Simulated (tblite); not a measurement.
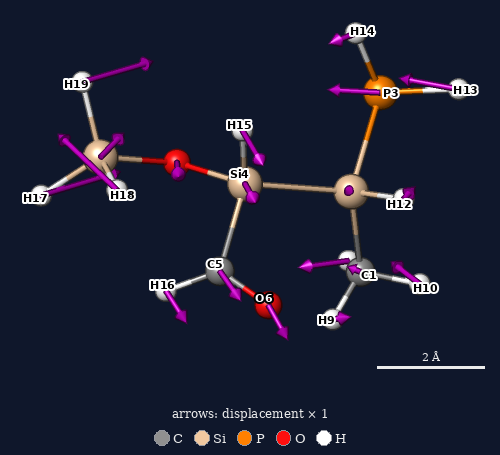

A relaxation of C$_{2}$H$_{11}$O$_{2}$PSi$_{3}$. The starting structure is drawn; purple arrows show the displacements, at their true length. The two geometries are superimposed by the best rigid fit.

Style: ball-and-stick. Shown at a tilt.

Computed with GFN2-xTB geometry optimisation, gas phase in tblite 0.8.0. 

### Atoms of which element are displaced furthest, and by how much?

Hydrogen: up to 2.03 Å, against 1.34 Å for oxygen.

### Describe the change and its energy.

Over 159 geometry steps the energy falls by 1.640 eV. The atom that moves furthest after the best rigid fit is an H atom (2.03 Å). Largest moves by element: H 2.03 Å, O 1.34 Å, P 1.01 Å, Si 0.91 Å, C 0.85 Å. Some distances before and after: Si–Si 2.757 → 3.180 Å, O–Si 1.736 → 1.628 Å, Si–Si 2.220 → 2.325 Å, H–P 1.473 → 1.383 Å. Bond angles that change, for instance: Si–O–Si 106.2° → 155.9°, Si–P–H 106.6° → 94.2°, H–P–H 104.6° → 92.2°. Among other motions, groups turn about O–Si by about 155°, O–Si by about 145°, C–Si by about 20°.

Timing: the GFN2-xTB geometry optimisation behind this (19 atoms in its input) needed 7.3 s of wall time on one thread of Intel Xeon at 2.5 GHz, with a peak memory of 0.18 GiB. The host was shared with other jobs, which can slow a run.
